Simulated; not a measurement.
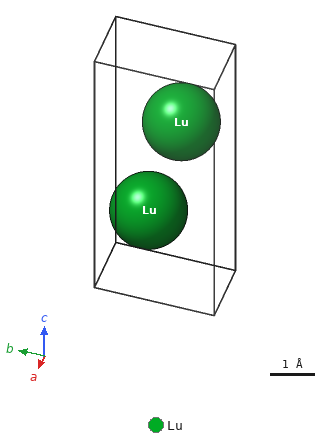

Figure 1. The structure (spheres-only view of the cell of the calculation, seen at an oblique angle).

Lu: single-point calculation

Lu (2 atoms in the cell), computed with DFT, PBE, all-electron LAPW, Dirac equation with spin-orbit coupling.

It belongs to a series of runs on one base structure; here: spin-orbit coupling on, LAPW.

Input file
```yaml
crystal:
  lattice:
    - [3.5076504294, 0.0, 0.0]
    - [-1.7538252147, 3.0377143795, 0.0]
    - [0.0, 0.0, 5.4626487786]
  atoms:
    - { symbol: Lu, position: [0.3333333333, 0.6666666667, 0.25] }
    - { symbol: Lu, position: [0.6666666667, 0.3333333333, 0.75] }
kpoints:
  mp_grid: { grid: [17, 17, 9] }
scf:
  occupations: { method: fermi_dirac, width: 0.05 }
hamiltonian:
  xc: pbe
  pseudopotentials: { kind: all_electron, lapw: { basis_error: 0.0005 } }
output:
  forces: true
  stress: true
  eigenvalues: true
magnetization:
  noncollinear: true
  spin_orbit: true
```

Run on 1 thread of Intel Xeon @ 2.90GHz (Ice Lake), 192 GiB of memory available, shared host.

Run as:
```bash
dft run input.yaml --threads 1 --pin off --max-ram 3072MiB --backend cpu --events-out ev --progress --plain --runs-dir out
```

Output
```
LAPW: plane waves up to 7.098 Å⁻¹, error target 5.0e-4 eV per atom; Dirac's equation on spinors; Lu in spheres of 1.700 Å, 35 of its electrons in bands (how accurate: hamiltonian.pseudopotentials.lapw.basis_error, Limitations)
Engine: dft, x86_64-unknown-linux-gnu
Pseudopotentials: kind: all_electron
Pseudopotential: Lu, LAPW, valence charge 35, lapw/all_electron/dirac/gaussian/Lu, Dirac's equation, gaussian nucleus
Functional definition: PBE
  parameter kappa = 0.804
  parameter beta = 0.06672455060314922
  exchange = pbe_x(kappa = kappa, mu = beta*pi^2/3)
  correlation = pbe_c(beta = beta)
non-collinear run that drives no moment, with spin-orbit: no starting moment large enough to seed its density (crystal.atoms[].spin), no starting occupations that ask for one, no magnetisation constraint and no magnetic field, so the semilocal B_xc is pinned to zero
Crystal: 2 atoms, lattice volume = 58.206 Å³
Basis set: ecut = 191.97692267748366 eV, 325 PW (Γ), exchange–correlation at level 2
Bands: 84, of which v1, the nominal top of the filled ones, is band 70 counted from 1 (69 counted from 0)
Symmetry: 24 space group operations + 24 with time reversal
Magnetic group: BNS 194.264 (UNI 1494), of the structure as read, at distance tolerance 3.9e-5 Å
k-points: 165 of 2601
Non-local potential: Lu, projectors of the file, none
Initial density: superposition of atomic densities (chi_scale 0.1, normalization cell)
Initial wavefunctions: plane waves of lowest kinetic energy (no species holds an atomic orbital)
Functional: x = pbe(κ = 0.804, μ = 0.2195149727645171), c = pbe(β = 0.06672455060314922)
iter 1 solved again at ethr=1.33e-4 eV; its pass at ethr=1.00e-1 eV (dr2=9.30e-2 eV) is discarded
SCF iter   1: F=—  HF=-793454.343002 eV  |F-HF|=—  |Δ(HF+E_count)|=         —  Δρ=1.26e-2  dr2=9.33e-2  dr2_m=0.00e0 (ungated)  ethr=1.33e-4  |M|=0.00e0 ∫|m|=0.00e0 μB  β_m=0.30  ⟨swp⟩=2.9  Hψ=87121  notcnv=0
preconditioner: auto → Kerker (q_TF=auto, 2.813 Å⁻¹)  [metal: Δε(μ)=0.008 eV  Ē_g=12.570 eV  σ=0.050 eV  W_gap=0.04  n_scr=22 (ndim 8)  ℏωp=33.0 eV  f_vac=0.000  D(μ)=3.49/eV (n_scr^D=34)]
spin=Noncollinear: Kerker preconditioning applied to the charge; magnetization (m_x, m_y, m_z) channels mix plain (no charge-response kernel on spin).
SCF iter   2: F=—  HF=-793454.232343 eV  |F-HF|=—  |Δ(HF+E_count)|=   1.11e-1  Δρ=9.53e-3  dr2=5.74e-2  dr2_m=0.00e0 (ungated)  ethr=1.33e-4  |M|=0.00e0 ∫|m|=0.00e0 μB  β_m=0.33  ⟨swp⟩=2.0  Hψ=42705  notcnv=0
SCF iter   3: F=—  HF=-793454.217395 eV  |F-HF|=—  |Δ(HF+E_count)|=   1.49e-2  Δρ=7.71e-3  dr2=3.97e-2  dr2_m=0.00e0 (ungated)  ethr=8.20e-5  |M|=0.00e0 ∫|m|=0.00e0 μB  β_m=0.54  ⟨swp⟩=2.0  Hψ=42364  notcnv=0
SCF iter   4: F=—  HF=-793454.210743 eV  |F-HF|=—  |Δ(HF+E_count)|=   6.65e-3  Δρ=3.51e-3  dr2=9.88e-3  dr2_m=0.00e0 (ungated)  ethr=5.67e-5  |M|=0.00e0 ∫|m|=0.00e0 μB  β_m=0.77  ⟨swp⟩=2.0  Hψ=39099  notcnv=0
iter 5 solved again at ethr=1.34e-6 eV; its pass at ethr=1.41e-5 eV (dr2=9.37e-4 eV) is discarded
SCF iter   5: F=—  HF=-793454.212031 eV  |F-HF|=—  |Δ(HF+E_count)|=   1.29e-3  Δρ=1.01e-3  dr2=9.37e-4  dr2_m=0.00e0 (ungated)  ethr=1.34e-6  |M|=0.00e0 ∫|m|=0.00e0 μB  β_m=0.88  ⟨swp⟩=2.0  Hψ=70761  notcnv=0
SCF iter   6: F=—  HF=-793454.212172 eV  |F-HF|=—  |Δ(HF+E_count)|=   1.42e-4  Δρ=2.83e-4  dr2=5.47e-5  dr2_m=0.00e0 (ungated)  ethr=1.34e-6  |M|=0.00e0 ∫|m|=0.00e0 μB  β_m=0.94  ⟨swp⟩=2.0  Hψ=42345  notcnv=0
SCF iter   7: F=—  HF=-793454.212172 eV  |F-HF|=—  |Δ(HF+E_count)|=   4.60e-7  Δρ=7.61e-5  dr2=4.48e-6  dr2_m=0.00e0 (ungated)  ethr=7.82e-8  |M|=0.00e0 ∫|m|=0.00e0 μB  β_m=0.97  ⟨swp⟩=2.0  Hψ=42345  notcnv=0
SCF iter   8: F=—  HF=-793454.212172 eV  |F-HF|=—  |Δ(HF+E_count)|=   4.11e-8  Δρ=1.64e-5  dr2=2.02e-7  dr2_m=0.00e0 (ungated)  ethr=6.40e-9  |M|=0.00e0 ∫|m|=0.00e0 μB  β_m=0.99  ⟨swp⟩=2.2  Hψ=42404  notcnv=0
SCF iter   9: F=-793454.212172 eV  HF=-793454.212172 eV  |F-HF|=2.21e-9  |Δ(HF+E_count)|=   1.46e-8  Δρ=4.89e-6  dr2=1.97e-8  dr2_m=0.00e0 (ungated)  ethr=2.88e-10  |M|=0.00e0 ∫|m|=0.00e0 μB  ⟨swp⟩=2.2  Hψ=42408  notcnv=0
SCF 1 converged in 9 iterations: F = -793454.212172 eV  dr2 = 1.97e-8
SCF converged after 9 iterations
Magnetization: |M| = 0.0000 μB,  M = (+0.0000, +0.0000, +0.0000) μB
Absolute magnetization: 0.0000 μB (∫|m|)
  site 0: m = (+0.0000, +0.0000, +0.0000) μB, |m| = 0.0000 μB  (R = 1.70 Å)
  site 1: m = (+0.0000, +0.0000, +0.0000) μB, |m| = 0.0000 μB  (R = 1.70 Å)
Free energy (F): -793454.212172 eV
Harris-Foulkes:  -793454.212172 eV  (|F-HF|=2.21e-9)
Internal energy: -793454.183330 eV  (E = F + TS)
E sigma→0 (E₀):  -793454.197751 eV
Entropy (-TS):   -0.028842 eV (-14.421 meV/atom)
Fermi energy:    14.982983 eV
--- Per-component energies (eV) ---
  E_band       = -3381.018963
  E_kinetic    = 884186.191026
  E_xc         = -16450.868259
  E_electrostatic = -1661189.506097  (all electrons and nuclei)
  E_smearing   = -0.028842  (= −TS)
  E_closure    = 0.000000  (closes the sum)
  E_atoms      = -793445.077056  (free atoms, spherical and without spin; not in F)
  Σ components = -793454.212172   (vs F -793454.212172, Δ=0.00e0)
  Basis errors (estimates in eV, not in F): energy 1.1e-4 per atom: plane waves 9.0e-5 (4.7e-5 summed), levels above the bands 1.0e-48, relativity 6.1e-9, radial functions 1.8e-5, core shells 3.6e-8; eigenvalues (radial functions only) 3.1e-7; not estimated: angular momenta, meshes, grids; target (lapw.basis_error) 5.0e-4; muffin-tin radii Lu 1.700 Å
--- Forces (eV/Å), atoms counted from 1 ---
  atom   1  Lu    -0.00000000    -0.00000000     0.00000000
  atom   2  Lu     0.00000000     0.00000000     0.00000000
  max |Σ_I F_I| component: 9.25e-18 eV/Å
--- Stress (GPa, compression-positive) ---
       -0.359712       0.000000       0.000000
        0.000000      -0.359712       0.000000
        0.000000       0.000000      -0.241977
  P = ⅓ Tr σ = -0.3205 GPa (-3.205 kbar)
--- Band table (eV; the first three rows and the last of 165) ---
  k-point 0: bands = ["-177.7124", "-177.7124", "-177.7124", "-177.7124", "-177.7059", "-177.7059", "-177.7059", "-177.7059", "-167.8099", "-167.8099", "-167.8099", "-167.8099", "-167.8077", "-167.8077", "-167.8077", "-167.8077", "-167.8015", "-167.8015", "-167.8015", "-167.8015", "-41.0789", "-41.0789", "-41.0423", "-41.0423", "-16.7784", "-16.7784", "-16.6311", "-16.6311", "-10.1207", "-10.1207", "-9.7688", "-9.7688", "-9.6643", "-9.6643", "-9.6356", "-9.6356", "8.9776", "8.9776", "9.3069", "9.3069", "9.3103", "9.3103", "9.3107", "9.3107", "9.3111", "9.3111", "9.3157", "9.3157", "9.3166", "9.3166", "10.8070", "10.8070", "10.8144", "10.8144", "10.8149", "10.8149", "10.8261", "10.8261", "10.8331", "10.8331", "10.8526", "10.8526", "10.8556", "10.8556", "10.8594", "10.8594", "12.6186", "12.6186", "15.6328", "15.6328", "17.0391", "17.0391", "17.3227", "17.3227", "17.5890", "17.5890", "17.7419", "17.7419", "18.0867", "18.0867", "18.3972", "18.3972", "18.5541", "18.5541"]
  k-point 1: bands = ["-177.7124", "-177.7124", "-177.7124", "-177.7124", "-177.7059", "-177.7059", "-177.7059", "-177.7059", "-167.8099", "-167.8099", "-167.8099", "-167.8099", "-167.8077", "-167.8077", "-167.8077", "-167.8077", "-167.8015", "-167.8015", "-167.8015", "-167.8015", "-41.0778", "-41.0778", "-41.0434", "-41.0434", "-16.7739", "-16.7739", "-16.6355", "-16.6355", "-10.1071", "-10.1071", "-9.7656", "-9.7656", "-9.6674", "-9.6674", "-9.6514", "-9.6514", "9.0697", "9.0697", "9.3069", "9.3069", "9.3102", "9.3102", "9.3106", "9.3106", "9.3110", "9.3110", "9.3159", "9.3159", "9.3169", "9.3169", "10.8075", "10.8075", "10.8117", "10.8117", "10.8166", "10.8166", "10.8272", "10.8272", "10.8294", "10.8294", "10.8551", "10.8551", "10.8556", "10.8556", "10.8609", "10.8609", "12.5034", "12.5034", "15.6063", "15.6063", "16.9896", "16.9896", "17.2360", "17.2360", "17.5168", "17.5168", "17.6696", "17.6696", "17.9889", "17.9889", "18.5625", "18.5625", "18.7018", "18.7018"]
  k-point 2: bands = ["-177.7124", "-177.7124", "-177.7124", "-177.7124", "-177.7059", "-177.7059", "-177.7059", "-177.7059", "-167.8099", "-167.8099", "-167.8099", "-167.8099", "-167.8077", "-167.8077", "-167.8077", "-167.8077", "-167.8015", "-167.8015", "-167.8015", "-167.8015", "-41.0746", "-41.0746", "-41.0466", "-41.0466", "-16.7611", "-16.7611", "-16.6482", "-16.6482", "-10.0676", "-10.0676", "-9.7566", "-9.7566", "-9.6963", "-9.6963", "-9.6766", "-9.6766", "9.3051", "9.3051", "9.3095", "9.3095", "9.3102", "9.3102", "9.3103", "9.3103", "9.3113", "9.3113", "9.3162", "9.3162", "9.3496", "9.3496", "10.8083", "10.8083", "10.8088", "10.8088", "10.8177", "10.8177", "10.8226", "10.8226", "10.8303", "10.8303", "10.8533", "10.8533", "10.8607", "10.8607", "10.8640", "10.8640", "12.1558", "12.1558", "15.6058", "15.6058", "16.9050", "16.9050", "17.0920", "17.0920", "17.2825", "17.2825", "17.4803", "17.4803", "17.7561", "17.7561", "18.9720", "18.9720", "19.0869", "19.0869"]
  k-point 164: bands = ["-177.7124", "-177.7124", "-177.7124", "-177.7124", "-177.7059", "-177.7059", "-177.7059", "-177.7059", "-167.8099", "-167.8099", "-167.8099", "-167.8099", "-167.8077", "-167.8077", "-167.8077", "-167.8077", "-167.8015", "-167.8015", "-167.8015", "-167.8015", "-41.0431", "-41.0431", "-41.0427", "-41.0427", "-16.7832", "-16.7832", "-16.7806", "-16.7806", "-10.1331", "-10.1331", "-10.0006", "-10.0006", "-9.9251", "-9.9251", "-9.7940", "-9.7940", "9.3065", "9.3065", "9.3070", "9.3070", "9.3096", "9.3096", "9.3121", "9.3121", "9.3164", "9.3164", "9.3169", "9.3169", "10.8169", "10.8169", "10.8174", "10.8174", "10.8217", "10.8217", "10.8245", "10.8245", "10.8304", "10.8304", "10.8341", "10.8341", "10.8468", "10.8468", "10.8503", "10.8503", "14.0962", "14.0962", "14.2407", "14.2407", "14.6157", "14.6157", "14.8148", "14.8148", "15.2262", "15.2262", "15.5208", "15.5208", "18.1482", "18.1482", "18.6467", "18.6467", "20.3118", "20.3118", "20.3415", "20.3415"]
```

Key numbers

| quantity | value |
| --- | --- |
| outcome | converged |
| space group (tolerance 0.01 Å) | P6₃/mmc (194) |
| electrons in bands (core shells apart) | 70 |
| free energy | −793454.2122 eV |
| Fermi energy | 14.983 eV |
| net moment of the cell | 0.00 μB |
| integrated absolute moment | 0.00 μB |
| pressure | −0.32 GPa |
| largest force (length of the vector) | under 0.001 eV/Å |
| wall time | 9.5 min |
| peak memory | 1.7 GiB |
